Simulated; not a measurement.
# Geometry relaxation, with input and output: C₃H₁₀O₂ (part 1 of 2)

System: C₃H₁₀O₂, SMILES CCO.CO.
Method: RKS PBE0-D4/def2-TZVPP.

Figures and captions count atoms from 1; the log counts them from 0 in places.

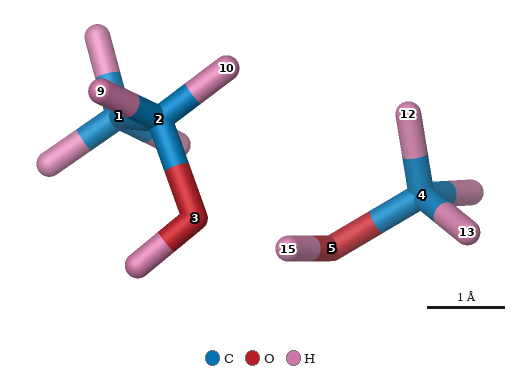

**Figure 1.** The starting structure (stick view, seen at a tilt; atoms are numbered from 1 in the order of the input). Bond lengths as drawn: C–C 1.52 Å, C–H 1.11 to 1.12 Å, C–O 1.41 to 1.43 Å and H–O 0.98 to 0.99 Å.

The input
```yaml
crystal:
  periodic: [false, false, false]
  atoms:
    - { symbol: C, position_ang: [-1.90637892, -0.57696731, 0.32230403] }
    - { symbol: C, position_ang: [-1.2070424, 0.42588054, 1.22989783] }
    - { symbol: O, position_ang: [0.07506121, -0.03104388, 1.68121407] }
    - { symbol: C, position_ang: [1.63833658, 0.67295743, -1.33861799] }
    - { symbol: O, position_ang: [1.19733878, -0.55329205, -0.8108901] }
    - { symbol: H, position_ang: [-2.15509169, -1.51109423, 0.87065435] }
    - { symbol: H, position_ang: [-2.85636281, -0.16164105, -0.07179825] }
    - { symbol: H, position_ang: [-1.24107132, -0.83318527, -0.52680817] }
    - { symbol: H, position_ang: [-1.84724596, 0.69553126, 2.10293362] }
    - { symbol: H, position_ang: [-1.00270729, 1.36892755, 0.68171674] }
    - { symbol: H, position_ang: [-0.06456153, -0.87175409, 2.15772907] }
    - { symbol: H, position_ang: [0.86855146, 1.48626764, -1.29733171] }
    - { symbol: H, position_ang: [2.55842893, 1.0694788, -0.84004013] }
    - { symbol: H, position_ang: [1.88971065, 0.52340359, -2.41016786] }
    - { symbol: H, position_ang: [0.95778431, -0.39779894, 0.1345545] }
basis:
  gaussian: { orbitals: def2-TZVPP }
hamiltonian:
  xc: pbe0
  dispersion: d4
relax:
  f_tol: 0.004
  max_steps: 150
```

Run as:
```bash
dft run input.yaml --threads 4 --pin off --max-ram 10240MiB --backend cpu --events-out ev --progress --plain --runs-dir out
```

What the program printed
```
The last accepted step is kept in [file] (removed where the run ends without a failure and the disk answers)
Engine: dft, x86_64-unknown-linux-gnu
Functional definition: PBE0
  parameter a = 0.25
  parameter kappa = 0.804
  parameter beta = 0.06672455060314922
  exchange = (1 - a)*pbe_x(kappa = kappa, mu = beta*pi^2/3) + a*exact_x
  correlation = pbe_c(beta = beta)
1432 factors; their error is unknown
mean field evaluation 1: about -7352.4167 eV, gradient 7.1e1 eV
mean field evaluation 2: about -7347.0358 eV, gradient 8.9e1 eV
mean field evaluation 4: about -7362.5683 eV, gradient 3.9e0 eV
mean field evaluation 8: about -7362.5949 eV, gradient 5.3e-2 eV
mean field evaluation 16: about -7362.5841 eV, gradient 1.7e-4 eV
mean field -7362.58411054 eV, -270.5699755234 hartree, gradient 3.8e-5 eV, S^2 0.000000; 0 other end points of the search recorded, 0 dependent functions left out
the calculation of the forces begins
reference -7362.58414674 eV, -270.5699768539 hartree; 22, 22 occupied and 273, 273 virtual orbitals, 1432 factors
relax step   1: F+E_penalty+E_count = -7362.76251354 eV  Δ(F+E_penalty+E_count) = +0.000e0 eV  max|allowed force component| = 8.004e-1 eV/Å  Δτ_max = 0.0000 Å  (28 SCF iters, accepted)
these checks for a lower state are left out or cut short: starts, cluster_reference, orbital_swaps, neighbouring_geometries, increment
1432 factors; their error is unknown
mean field -7362.66172040 eV, -270.5728276332 hartree, gradient 1.9e-5 eV, S^2 0.000000; 0 other end points of the search recorded, 0 dependent functions left out
[... from here on the field's lines of each further geometry are left out, up to the last ...]
relax step   2: F+E_penalty+E_count = -7362.83616457 eV  Δ(F+E_penalty+E_count) = -7.365e-2 eV  max|allowed force component| = 4.134e-1 eV/Å  Δτ_max = 0.1109 Å  (30 SCF iters, accepted)
relax step   3: F+E_penalty+E_count = -7362.84687713 eV  Δ(F+E_penalty+E_count) = -1.071e-2 eV  max|allowed force component| = 6.410e-2 eV/Å  Δτ_max = 0.0431 Å  (31 SCF iters, accepted)
relax step   4: F+E_penalty+E_count = -7362.84775989 eV  Δ(F+E_penalty+E_count) = -8.828e-4 eV  max|allowed force component| = 4.076e-2 eV/Å  Δτ_max = 0.0288 Å  (31 SCF iters, accepted)
relax step   5: F+E_penalty+E_count = -7362.84857619 eV  Δ(F+E_penalty+E_count) = -8.163e-4 eV  max|allowed force component| = 3.229e-2 eV/Å  Δτ_max = 0.0516 Å  (30 SCF iters, accepted)
relax step   6: F+E_penalty+E_count = -7362.84914517 eV  Δ(F+E_penalty+E_count) = -5.690e-4 eV  max|allowed force component| = 4.687e-2 eV/Å  Δτ_max = 0.0566 Å  (30 SCF iters, accepted)
relax step   7: F+E_penalty+E_count = -7362.84966087 eV  Δ(F+E_penalty+E_count) = -5.157e-4 eV  max|allowed force component| = 9.076e-2 eV/Å  Δτ_max = 0.0644 Å  (30 SCF iters, accepted)
relax step   8: F+E_penalty+E_count = -7362.85015394 eV  Δ(F+E_penalty+E_count) = -4.931e-4 eV  max|allowed force component| = 8.870e-2 eV/Å  Δτ_max = 0.0352 Å  (31 SCF iters, accepted)
relax step   9: F+E_penalty+E_count = -7362.85061253 eV  Δ(F+E_penalty+E_count) = -4.586e-4 eV  max|allowed force component| = 7.596e-2 eV/Å  Δτ_max = 0.0614 Å  (30 SCF iters, accepted)
relax step  10: F+E_penalty+E_count = -7362.85087565 eV  Δ(F+E_penalty+E_count) = -2.631e-4 eV  max|allowed force component| = 7.628e-2 eV/Å  Δτ_max = 0.0439 Å  (30 SCF iters, accepted)
relax step  11: F+E_penalty+E_count = -7362.85109972 eV  Δ(F+E_penalty+E_count) = -2.241e-4 eV  max|allowed force component| = 6.418e-2 eV/Å  Δτ_max = 0.0370 Å  (31 SCF iters, accepted)
relax step  12: F+E_penalty+E_count = -7362.85134015 eV  Δ(F+E_penalty+E_count) = -2.404e-4 eV  max|allowed force component| = 4.292e-2 eV/Å  Δτ_max = 0.0506 Å  (30 SCF iters, accepted)
relax step  13: F+E_penalty+E_count = -7362.85147513 eV  Δ(F+E_penalty+E_count) = -1.350e-4 eV  max|allowed force component| = 1.513e-2 eV/Å  Δτ_max = 0.0329 Å  (31 SCF iters, accepted)
relax step  14: F+E_penalty+E_count = -7362.85154312 eV  Δ(F+E_penalty+E_count) = -6.799e-5 eV  max|allowed force component| = 2.574e-2 eV/Å  Δτ_max = 0.0514 Å  (30 SCF iters, accepted)
relax step  15: F+E_penalty+E_count = -7362.85157972 eV  Δ(F+E_penalty+E_count) = -3.660e-5 eV  max|allowed force component| = 1.846e-2 eV/Å  Δτ_max = 0.0100 Å  (31 SCF iters, accepted)
relax step  16: F+E_penalty+E_count = -7362.85160766 eV  Δ(F+E_penalty+E_count) = -2.795e-5 eV  max|allowed force component| = 6.795e-3 eV/Å  Δτ_max = 0.0168 Å  (31 SCF iters, accepted)
relax step  17: F+E_penalty+E_count = -7362.85161953 eV  Δ(F+E_penalty+E_count) = -1.186e-5 eV  max|allowed force component| = 7.595e-3 eV/Å  Δτ_max = 0.0223 Å  (31 SCF iters, accepted)
relax step  18: F+E_penalty+E_count = -7362.85162292 eV  Δ(F+E_penalty+E_count) = -3.389e-6 eV  max|allowed force component| = 2.629e-3 eV/Å  Δτ_max = 0.0045 Å  (32 SCF iters, accepted)
the calculation of the forces begins
reference -7362.68432720 eV, -270.5736584180 hartree; 22, 22 occupied and 273, 273 virtual orbitals, 1432 factors
relax step  19: F+E_penalty+E_count = -7362.85162414 eV  Δ(F+E_penalty+E_count) = -1.228e-6 eV  max|allowed force component| = 9.870e-4 eV/Å  Δτ_max = 0.0049 Å  (32 SCF iters, accepted)
1432 factors; their error is unknown
mean field evaluation 160: about -7362.6838 eV, gradient 6.3e-1 eV
```

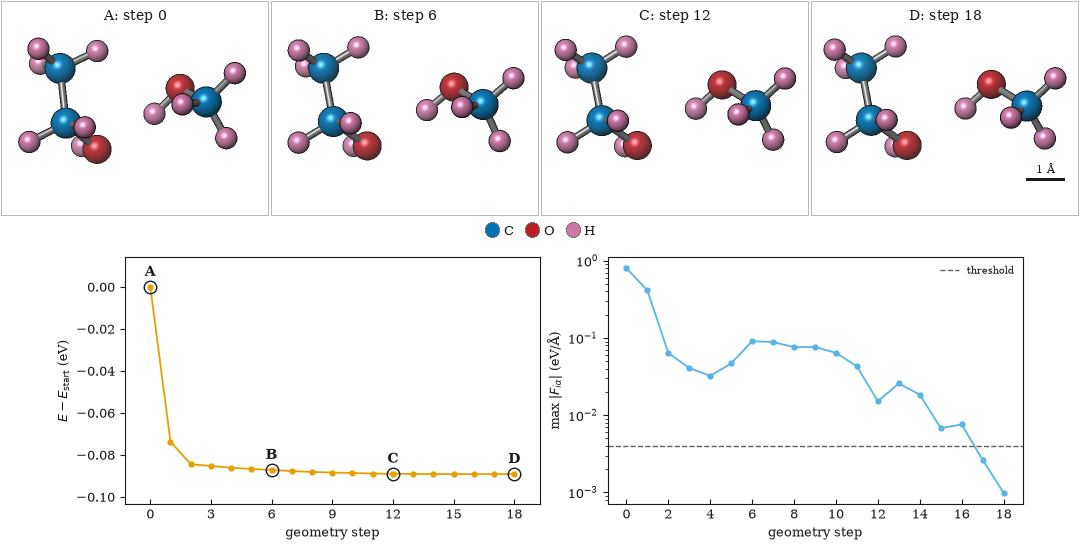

**Figure 2.** Frames of the relaxation (ball-and-stick view, seen at a tilt) above the curves, on which the letters mark them (the first geometry is step 0 here and step 1 in the log).

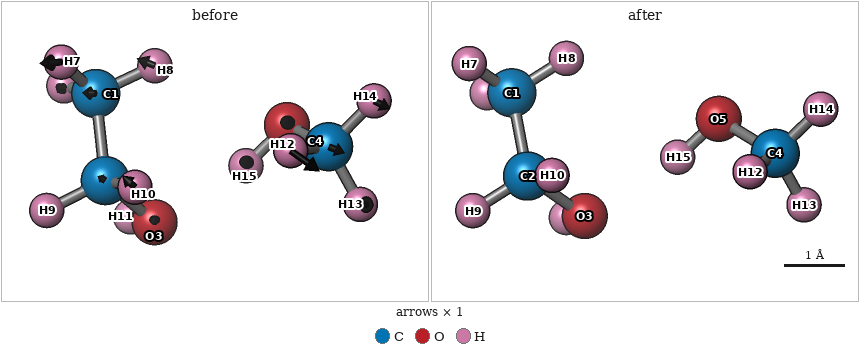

**Figure 3.** Before (left) and after (right) the relaxation, at one scale (ball-and-stick view, seen at a tilt). The black arrows give the displacements, at true length. The largest move after the best rigid fit is that of H12, 0.61 Å. Largest moves by element: H 0.61 Å, O 0.33 Å, C 0.30 Å. Among the contacts that change: O5–H15 0.988 → 0.967 Å, C2–H9 1.116 → 1.096 Å, C1–H6 1.111 → 1.094 Å, O3–H11 0.976 → 0.959 Å. Over 18 geometry steps the energy falls by 0.089 eV. The largest force component goes from 0.8 to 0.00099 eV/Å. (Atoms are counted from 1 in the order of the input.)

```
mean field -7362.68429004 eV, -270.5736570524 hartree, gradient 1.9e-5 eV, S^2 0.000000; 1 other end points of the search recorded, 0 dependent functions left out
the calculation of the forces begins
reference -7362.68432720 eV, -270.5736584180 hartree; 22, 22 occupied and 273, 273 virtual orbitals, 1432 factors
Total energy: -7362.85166130 eV, -270.5798078328 hartree
Atom 0 at    -2.078490    -0.697946     0.482339 Å, force    -0.000143    -0.000069    -0.000168 eV/Å
Atom 1 at    -1.357436     0.396869     1.233728 Å, force     0.000564     0.000193     0.000260 eV/Å
Atom 2 at    -0.011203     0.054319     1.545030 Å, force    -0.000937    -0.000252    -0.000233 eV/Å
Atom 3 at     1.928859     0.733126    -1.401964 Å, force    -0.000142    -0.000194    -0.000314 eV/Å
Atom 4 at     1.091641    -0.327500    -1.023470 Å, force    -0.000024     0.000535     0.000987 eV/Å
Atom 5 at    -2.154499    -1.606124     1.087053 Å, force     0.000081    -0.000008    -0.000032 eV/Å
Atom 6 at    -3.093931    -0.383074     0.232165 Å, force    -0.000022     0.000022     0.000054 eV/Å
Atom 7 at    -1.550669    -0.938491    -0.441679 Å, force    -0.000025    -0.000057    -0.000035 eV/Å
Atom 8 at    -1.893950     0.663078     2.151597 Å, force    -0.000160    -0.000027    -0.000023 eV/Å
Atom 9 at    -1.289151     1.298686     0.623408 Å, force     0.000041     0.000054     0.000054 eV/Å
Atom 10 at    -0.014027    -0.745677     2.074169 Å, force     0.000455     0.000273     0.000031 eV/Å
Atom 11 at     1.437778     1.710536    -1.309177 Å, force     0.000184     0.000139    -0.000101 eV/Å
Atom 12 at     2.858109     0.762029    -0.819115 Å, force     0.000183     0.000092    -0.000093 eV/Å
Atom 13 at     2.194999     0.590680    -2.450365 Å, force     0.000074     0.000164    -0.000074 eV/Å
Atom 14 at     0.836719    -0.204843    -0.098368 Å, force    -0.000128    -0.000865    -0.000313 eV/Å
Dipole moment:    -0.309757     0.046692     0.398619 e Å
```

Trajectory as extended XYZ (Å, eV, eV/Å), 15 of the 19 frames kept, from step=1 to step=19
```
15
Properties=species:S:1:pos:R:3:forces:R:3 step=1 energy=-7362.76251
C    -1.9064   -0.5770    0.3223   -0.0186  -0.2060  -0.1323
C    -1.2070    0.4259    1.2299   -0.2387   0.4451   0.0508
O     0.0751   -0.0310    1.6812   -0.5247  -0.6534   0.3328
C     1.6383    0.6730   -1.3386    0.2853   0.5530  -0.3878
O     1.1973   -0.5533   -0.8109   -0.0256   0.4942   0.6873
H    -2.1551   -1.5111    0.8707    0.1358   0.4705  -0.2576
H    -2.8564   -0.1616   -0.0718    0.4942  -0.1681   0.2163
H    -1.2411   -0.8332   -0.5268   -0.4122   0.1069   0.4072
H    -1.8472    0.6955    2.1029    0.3898  -0.1911  -0.4463
H    -1.0027    1.3689    0.6817   -0.0798  -0.5196   0.2781
H    -0.0646   -0.8718    2.1577    0.1584   0.7055  -0.3725
H     0.8686    1.4863   -1.2973    0.3563  -0.5575   0.0374
H     2.5584    1.0695   -0.8400   -0.5395  -0.3261  -0.2096
H     1.8897    0.5234   -2.4102   -0.1587   0.0123   0.5965
H     0.9578   -0.3978    0.1346    0.1781  -0.1658  -0.8004
15
Properties=species:S:1:pos:R:3:forces:R:3 step=2 energy=-7362.83616
C    -1.9647   -0.5865    0.3589   -0.0114  -0.0284  -0.0245
C    -1.2369    0.4157    1.2322    0.0105   0.0937   0.0220
O     0.0493   -0.0500    1.6465   -0.2396  -0.1772   0.1140
C     1.7068    0.6940   -1.3618    0.1026   0.2783  -0.1312
O     1.2857   -0.5326   -0.8309   -0.1183   0.1409   0.4134
H    -2.1947   -1.5048    0.9172    0.0455   0.1442  -0.0887
H    -2.9158   -0.1677    0.0069    0.1473  -0.0641   0.0511
H    -1.3493   -0.8507   -0.5100   -0.1290   0.0464   0.1568
H    -1.8366    0.6865    2.1166    0.1083  -0.0653  -0.1726
H    -1.0413    1.3412    0.6775   -0.0314  -0.1582   0.0883
H    -0.0774   -0.8717    2.1350    0.0781   0.2116  -0.1166
H     0.9133    1.4655   -1.3429    0.1596  -0.1964  -0.0024
H     2.5872    1.1067   -0.8368   -0.1820  -0.1087  -0.1004
H     1.9873    0.5346   -2.4108   -0.0541   0.0114   0.2026
H     0.9919   -0.3745    0.0879    0.1140  -0.1281  -0.4119
15
Properties=species:S:1:pos:R:3:forces:R:3 step=4 energy=-7362.84776
C    -1.9900   -0.5967    0.3808    0.0001   0.0055   0.0049
C    -1.2554    0.4096    1.2356    0.0408  -0.0155   0.0092
O     0.0321   -0.0476    1.6393   -0.0361   0.0041  -0.0166
C     1.7456    0.7083   -1.3745    0.0067   0.0129  -0.0025
O     1.2928   -0.5145   -0.8577   -0.0105  -0.0059  -0.0009
H    -2.2029   -1.5098    0.9433   -0.0003  -0.0093   0.0039
H    -2.9447   -0.1865    0.0450   -0.0084   0.0009   0.0003
H    -1.3944   -0.8598   -0.4943    0.0011  -0.0036  -0.0094
H    -1.8447    0.6813    2.1182   -0.0119   0.0070   0.0075
H    -1.0695    1.3267    0.6749   -0.0006   0.0100  -0.0055
H    -0.0773   -0.8604    2.1367    0.0116  -0.0015   0.0061
H     0.9690    1.4846   -1.3600   -0.0037   0.0051  -0.0014
H     2.6211    1.0930   -0.8369    0.0050   0.0015   0.0063
H     2.0338    0.5466   -2.4140    0.0057  -0.0066  -0.0049
H     0.9890   -0.3692    0.0489    0.0005  -0.0047   0.0030
```

The PBE0-D4/def2-TZVPP relaxation behind this (15 atoms in its input) took 55 s on 4 threads of Intel Xeon 6975P-C (Granite Rapids), with a peak memory of 0.93 GiB. The host was shared with other jobs. The program was a development build.
